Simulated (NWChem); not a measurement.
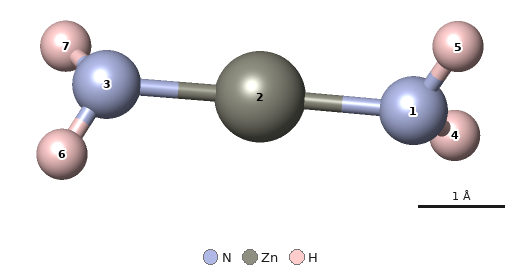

The structure as given in the input (ball-and-stick view, seen on its broad side; atoms are numbered from 1 in the order of the input). Sticks mark near contacts. Bond lengths as drawn: H–N 1.01 Å and N–Zn 1.81 Å.

## ZnN₂H₄: GW calculation (part 1 of 4)

- system: ZnN₂H₄, SMILES [NH2][Zn][NH2]
- method: G0W0 (SVWN5)/6-31G*, RKS (NWChem 7.3.0)

The geometry comes from this level: PBE0-D4/def2-TZVP.

**The input**
```
start h4n2zn
memory total 2200 mb

geometry units angstroms noautoz
N     -1.437000    -0.173500    -1.094500
Zn     0.028100    -0.008500    -0.042300
N      1.594300     0.125900     0.857500
H     -2.312300    -0.407600    -0.649200
H     -1.611800     0.549600    -1.777200
H      2.146900    -0.711500     0.971000
H      1.591800     0.625600     1.734700
end

basis spherical bse
* library 6-31G*
end

basis "ri basis" spherical bse
* library def2-universal-JKFIT
end

dft
xc slater vwn_5
grid coarse
direct
iterations 200
end

gw
method cdgw
states alpha occ 1 vir 1
end

task dft gw
```

Machine: 1 thread of Intel Xeon (Sapphire Rapids), 16 GiB of memory available, shared host.

Launch command:
```bash
nwchem h4n2zn.nw > h4n2zn.out
```

**Log**
```
Northwest Computational Chemistry Package (NWChem) 7.3.0
             --------------------------------------------------------

           Job information
           ---------------

    nwchem branch   = 7.3.0
    use scalapack   = T
    input           = h4n2zn.nw
    prefix          = h4n2zn.
    data base       = ./h4n2zn.db
    status          = startup
    nproc           =        1

           Memory information
           ------------------

    heap     =     72089596 doubles =      550.0 Mbytes
    stack    =     72089601 doubles =      550.0 Mbytes
    global   =    144179200 doubles =     1100.0 Mbytes (distinct from heap & stack)
    total    =    288358397 doubles =     2200.0 Mbytes
    verify   = yes
    hardfail = no

           Directory information
           ---------------------

  0 permanent = .
  0 scratch   = .

                                NWChem Input Module
                                -------------------

 Scaling coordinates for geometry "geometry" by  1.889725989
 (inverse scale =  0.529177249)

 C2  symmetry detected

                             Geometry "geometry" -> ""
                             -------------------------

 Output coordinates in angstroms (scale by  1.889725989 to convert to a.u.)

  No.       Tag          Charge          X              Y              Z
 ---- ---------------- ---------- -------------- -------------- --------------
    1 N                    7.0000     1.80854648    -0.03661463     0.07704414
    2 Zn                  30.0000     0.00000000     0.00000000    -0.01566957
    3 N                    7.0000    -1.80854648     0.03661463     0.07704414
    4 H                    1.0000     2.31428716    -0.37708684    -0.72764249
    5 H                    1.0000     2.28025761     0.78620973     0.42337705
    6 H                    1.0000    -2.28025761    -0.78620973     0.42337705
    7 H                    1.0000    -2.31428716     0.37708684    -0.72764249

      Atomic Mass
      -----------

      N                 14.003070
      Zn                63.929100
      H                  1.007825

 Effective nuclear repulsion energy (a.u.)     175.0782680954

            Nuclear Dipole moment (a.u.)
            ----------------------------
        X                 Y               Z
 ---------------- ---------------- ----------------
    -0.0000000000     0.0000000000     0.0000000000

      Symmetry information
      --------------------

 Group name             C2
 Group number              4
 Group order               2
 No. of unique centers     4

      Symmetry unique atoms

     1    2    4    5

            XYZ format geometry
            -------------------
     7
 geometry
 N                     1.80854648    -0.03661463     0.07704414
 Zn                    0.00000000     0.00000000    -0.01566957
 N                    -1.80854648     0.03661463     0.07704414
 H                     2.31428716    -0.37708684    -0.72764249
 H                     2.28025761     0.78620973     0.42337705
 H                    -2.28025761    -0.78620973     0.42337705
 H                    -2.31428716     0.37708684    -0.72764249

 ==============================================================================
                                internuclear distances
 ------------------------------------------------------------------------------
       center one      |      center two      | atomic units |  angstroms
 ------------------------------------------------------------------------------
    2 Zn               |   1 N                |     3.42284  |     1.81129
    3 N                |   2 Zn               |     3.42284  |     1.81129
    4 H                |   1 N                |     1.90780  |     1.00956
    5 H                |   1 N                |     1.90806  |     1.00970
    6 H                |   3 N                |     1.90806  |     1.00970
    7 H                |   3 N                |     1.90780  |     1.00956
 ------------------------------------------------------------------------------
                         number of included internuclear distances:          6
 ==============================================================================

 ==============================================================================
                                 internuclear angles
 ------------------------------------------------------------------------------
        center 1       |       center 2       |       center 3       |  degrees
 ------------------------------------------------------------------------------
    2 Zn               |   1 N                |   4 H                |   117.79
    2 Zn               |   1 N                |   5 H                |   117.88
    4 H                |   1 N                |   5 H                |   108.31
    1 N                |   2 Zn               |   3 N                |   174.13
    2 Zn               |   3 N                |   6 H                |   117.88
    2 Zn               |   3 N                |   7 H                |   117.79
    6 H                |   3 N                |   7 H                |   108.31
 ------------------------------------------------------------------------------
                            number of included internuclear angles:          7
 ==============================================================================

 Summary of "ao basis" -> "" (spherical)
 ------------------------------------------------------------------------------
       Tag                 Description            Shells   Functions and Types
 ---------------- ------------------------------  ------  ---------------------
 *                           6-31G*                   on all atoms

 Summary of "ri basis" -> "" (spherical)
 ------------------------------------------------------------------------------
       Tag                 Description            Shells   Functions and Types
 ---------------- ------------------------------  ------  ---------------------
 *                    def2-universal-JKFIT            on all atoms

                                 NWChem GW Module
                                 ----------------

                                 NWChem DFT Module
                                 -----------------

                      Basis "ao basis" -> "ao basis" (spherical)
                      -----
  [basis functions not shown]

 Summary of "ao basis" -> "ao basis" (spherical)
 ------------------------------------------------------------------------------
       Tag                 Description            Shells   Functions and Types
 ---------------- ------------------------------  ------  ---------------------
 N                           6-31G*                  6       14   3s2p1d
 Zn                          6-31G*                 12       34   5s4p2d1f
 H                           6-31G*                  2        2   2s

 Summary of "ao basis" -> "ao basis" (spherical)
 ------------------------------------------------------------------------------
       Tag                 Description            Shells   Functions and Types
 ---------------- ------------------------------  ------  ---------------------
 N                           6-31G*                  6       14   3s2p1d
 Zn                          6-31G*                 12       34   5s4p2d1f
 H                           6-31G*                  2        2   2s

      Symmetry analysis of basis
      --------------------------

        a          36
        b          34

  Caching 1-el integrals

            General Information
            -------------------
          SCF calculation type: DFT
          Wavefunction type:  closed shell.
          No. of atoms     :     7
          No. of electrons :    48
           Alpha electrons :    24
            Beta electrons :    24
          Charge           :     0
          Spin multiplicity:     1
          Use of symmetry is: on ; symmetry adaption is: on
          Maximum number of iterations: 200
          This is a Direct SCF calculation.
          AO basis - number of functions:    70
                     number of shells:    32
          Convergence on energy requested:  1.00D-06
          Convergence on density requested:  1.00D-05
          Convergence on gradient requested:  5.00D-04

              XC Information
              --------------
                        Slater Exchange Functional  1.000 local
                      VWN V Correlation Functional  1.000 local

             Grid Information
             ----------------
          Grid used for XC integration:  coarse
          Radial quadrature: Mura-Knowles
          Angular quadrature: Lebedev.
          Tag              B.-S. Rad. Rad. Pts. Rad. Cut. Ang. Pts.
          ---              ---------- --------- --------- ---------
          N                   0.65       35          10.0       302
          Zn                  1.35       95           8.0       302
          H                   0.35       35          11.0       302
          Grid pruning is: on
          Number of quadrature shells:   200
          Spatial weights used:  Erf1

          Convergence Information
          -----------------------
          Convergence aids based upon iterative change in
          total energy or number of iterations.
          Levelshifting, if invoked, occurs when the
          HOMO/LUMO gap drops below (HL_TOL):  1.00D-02
          DIIS, if invoked, will attempt to extrapolate
          using up to (NFOCK): 10 stored Fock matrices.

                    Damping( 0%)  Levelshifting(0.5)       DIIS
                  --------------- ------------------- ---------------
          dE  on:    start            ASAP                start
          dE off:    2 iters        200 iters           200 iters

      Screening Tolerance Information
      -------------------------------
          Density screening/tol_rho:  1.00D-10
          AO Gaussian exp screening on grid/accAOfunc:  14
          CD Gaussian exp screening on grid/accCDfunc:  20
          XC Gaussian exp screening on grid/accXCfunc:  20
          Schwarz screening/accCoul:  1.00D-08

      Superposition of Atomic Density Guess
      -------------------------------------

 Sum of atomic energies:       -1888.06149425

      Non-variational initial energy
      ------------------------------

 Total energy =   -1889.079212
 1-e energy   =   -2982.423144
 2-e energy   =     918.265664
 HOMO         =      -0.333190
 LUMO         =      -0.038626

      Symmetry analysis of molecular orbitals - initial
      -------------------------------------------------

  Numbering of irreducible representations:

     1 a           2 b

  Orbital symmetries:

     1 a           2 a           3 b           4 a           5 b
     6 a           7 b           8 a           9 b          10 a
    11 b          12 a          13 b          14 a          15 b
    16 a          17 b          18 a          19 b          20 a
    21 a          22 b          23 a          24 b          25 a
    26 b          27 a          28 b          29 a          30 b
    31 a          32 b          33 a          34 a

   Time after variat. SCF:      0.5
   Time prior to 1st pass:      0.5

 Grid_pts file          = ./h4n2zn.gridpts.0
 Record size in doubles =  12289        No. of grid_pts per rec  =   3070
 Max. records in memory =     23        Max. recs in file   = *********

           Memory utilization after 1st SCF pass:
           Heap Space remaining (MW):       38.25            38247540
          Stack Space remaining (MW):       72.09            72089028

   convergence    iter        energy       DeltaE   RMS-Dens  Diis-err    time
 ---------------- ----- ----------------- --------- --------- ---------  ------
 d= 0,ls=0.0,diis     1  -1887.0678436141 -2.06D+03  2.56D-02  8.50D-01     1.0
 d= 0,ls=0.0,diis     2  -1886.7443450444  3.23D-01  1.70D-02  3.23D+00     1.4
 d= 0,ls=0.0,diis     3  -1887.1592306721 -4.15D-01  2.92D-03  9.74D-02     1.9
 d= 0,ls=0.0,diis     4  -1887.1670862135 -7.86D-03  1.37D-03  5.81D-02     2.3
 d= 0,ls=0.0,diis     5  -1887.1699936128 -2.91D-03  2.50D-04  5.45D-04     2.8
  Resetting Diis
 d= 0,ls=0.0,diis     6  -1887.1700424006 -4.88D-05  4.96D-05  9.98D-06     3.2
 d= 0,ls=0.0,diis     7  -1887.1700434828 -1.08D-06  2.29D-05  9.87D-07     3.7
 d= 0,ls=0.0,diis     8  -1887.1700431910  2.92D-07  1.49D-05  3.97D-06     4.2
 d= 0,ls=0.0,diis     9  -1887.1700435822 -3.91D-07  2.27D-06  3.18D-08     4.6

         Total DFT energy =    -1887.170043582188
      One electron energy =    -2982.182267105763
           Coulomb energy =     1002.560349246098
    Exchange-Corr. energy =      -82.626393817950
 Nuclear repulsion energy =      175.078268095427

 Numeric. integr. density =       47.999897702846

     Total iterative time =      4.1s

                  Occupations of the irreducible representations
                  ----------------------------------------------

                     irrep           alpha         beta
                     --------     --------     --------
                     a                13.0         13.0
                     b                11.0         11.0

                       DFT Final Molecular Orbital Analysis
                       ------------------------------------

 Vector    1  Occ=2.000000D+00  E=-3.449946D+02  Symmetry=a
              MO Center= -8.8D-21, -6.6D-22, -1.6D-02, r^2= 9.8D-04
   Bfn.  Coefficient  Atom+Function         Bfn.  Coefficient  Atom+Function
  ----- ------------  ---------------      ----- ------------  ---------------
    15      0.995859  2 Zn s

 Vector    2  Occ=2.000000D+00  E=-4.159170D+01  Symmetry=a
              MO Center= -3.0D-18,  3.6D-17, -1.6D-02, r^2= 1.7D-02
   Bfn.  Coefficient  Atom+Function         Bfn.  Coefficient  Atom+Function
  ----- ------------  ---------------      ----- ------------  ---------------
    16      1.035707  2 Zn s                 15      0.308880  2 Zn s

 Vector    3  Occ=2.000000D+00  E=-3.672046D+01  Symmetry=b
              MO Center= -1.7D-17, -2.8D-18, -1.6D-02, r^2= 1.4D-02
   Bfn.  Coefficient  Atom+Function         Bfn.  Coefficient  Atom+Function
  ----- ------------  ---------------      ----- ------------  ---------------
    17      0.995294  2 Zn px                18     -0.047388  2 Zn py

 Vector    4  Occ=2.000000D+00  E=-3.671722D+01  Symmetry=a
              MO Center=  2.3D-19, -2.6D-18, -1.6D-02, r^2= 1.4D-02
   Bfn.  Coefficient  Atom+Function         Bfn.  Coefficient  Atom+Function
  ----- ------------  ---------------      ----- ------------  ---------------
    19      0.996521  2 Zn pz

 Vector    5  Occ=2.000000D+00  E=-3.671721D+01  Symmetry=b
              MO Center= -4.3D-17, -4.7D-17, -1.6D-02, r^2= 1.4D-02
   Bfn.  Coefficient  Atom+Function         Bfn.  Coefficient  Atom+Function
  ----- ------------  ---------------      ----- ------------  ---------------
    18      0.995393  2 Zn py                17      0.047387  2 Zn px

 Vector    6  Occ=2.000000D+00  E=-1.382429D+01  Symmetry=b
              MO Center=  3.9D-10, -7.9D-12,  7.7D-02, r^2= 3.3D+00
   Bfn.  Coefficient  Atom+Function         Bfn.  Coefficient  Atom+Function
  ----- ------------  ---------------      ----- ------------  ---------------
     1      0.703113  1 N  s                 49     -0.703113  3 N  s
     2      0.027488  1 N  s                 50     -0.027488  3 N  s

 Vector    7  Occ=2.000000D+00  E=-1.382423D+01  Symmetry=a
              MO Center= -3.9D-10,  7.9D-12,  7.7D-02, r^2= 3.3D+00
   Bfn.  Coefficient  Atom+Function         Bfn.  Coefficient  Atom+Function
  ----- ------------  ---------------      ----- ------------  ---------------
     1      0.703027  1 N  s                 49      0.703027  3 N  s
     2      0.026313  1 N  s                 50      0.026313  3 N  s

 Vector    8  Occ=2.000000D+00  E=-4.567917D+00  Symmetry=a
              MO Center= -4.2D-17,  4.4D-18, -1.6D-02, r^2= 1.5D-01
   Bfn.  Coefficient  Atom+Function         Bfn.  Coefficient  Atom+Function
  ----- ------------  ---------------      ----- ------------  ---------------
    20      1.085553  2 Zn s                 16     -0.458161  2 Zn s
    15     -0.117633  2 Zn s
```

Cost: the NWChem run behind this (7 atoms in its input) needed 7.8 s of wall time on one thread of Intel Xeon Platinum 8488C (Sapphire Rapids). The machine was shared with other jobs.
